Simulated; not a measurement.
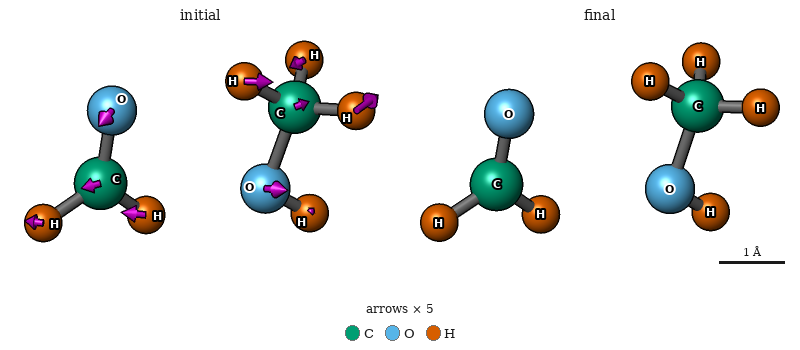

The structure of C2H6O2 before (left) and after (right) a relaxation, at one scale. The purple arrows give the displacements, 5 times their true length.

The picture is a ball-and-stick view, seen at a tilt.

All numbers below come from an electronic-structure code, RKS PBE0-D4/def2-TZVP. Settings: force threshold 0.005 eV/Å; at most 200 steps.

> Describe what moved and what it gained.

Over 18 accepted moves (25 points after the start) the energy falls by 0.059 eV. Largest force component: 1.4 eV/Å at the start, 0.0022 eV/Å at the end. The line search rejected the trial steps at points 2, 5, 9, 15, 16, 22, 24 of the run, counted from 0. The forces were under the threshold at step 17 (counted from 0), but the run went on from there. The largest move after the best rigid fit is that of an H atom, 0.13 Å. Largest moves by element: H 0.13 Å, O 0.09 Å, C 0.07 Å. Near-neighbour distances that change, for instance: C–H 1.134 → 1.110 Å, C–H 1.117 → 1.096 Å, C–O 1.214 → 1.199 Å, H–O 0.974 → 0.959 Å. Cost: 28 s on 4 threads of Arm Neoverse V2, on a shared host.

Limits of the set-up: the start holds two separate molecules, 2.3 Å apart at their closest, whose relative position is a soft coordinate.
